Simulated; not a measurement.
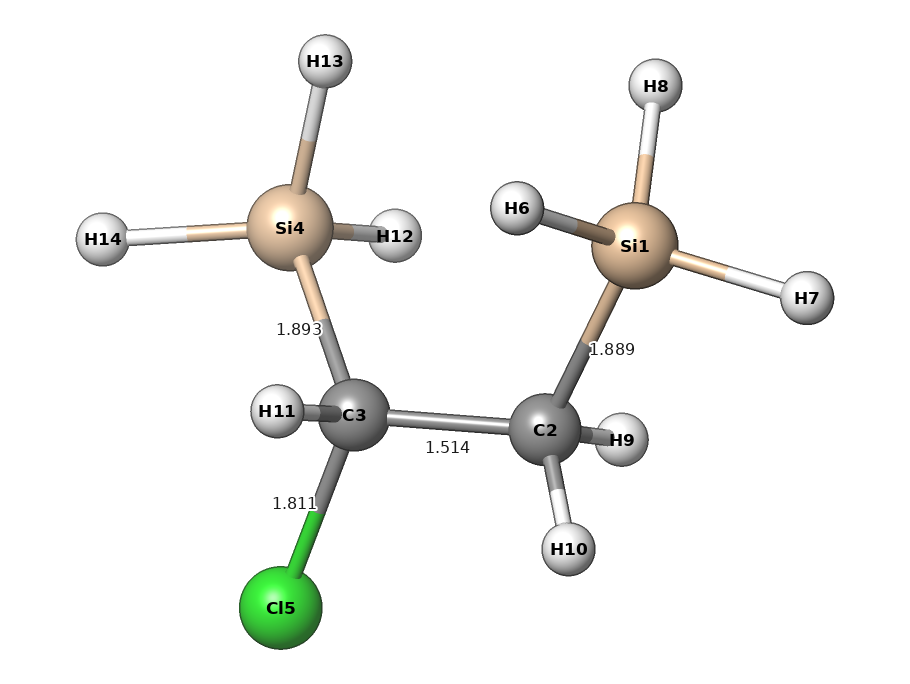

Bond lengths are marked in Å; every bond is drawn as one stick. Computed geometry: PBE0-D4/def2-TZVP optimisation. No frequency run is at hand to confirm it as a minimum.

Which of the marked bonds are single, double, triple or aromatic?

Si1–C2 single; C2–C3 single; C3–Si4 single; C3–Cl5 single.

Write the SMILES.

[SiH3]C[C@@H]([SiH3])Cl

The PBE0-D4/def2-TZVP relaxation behind this (14 atoms in its input) took 20 s on one NVIDIA H100 GPU, with 2 threads of AMD EPYC 7R13. The host and GPU were shared, and the program was a development build.
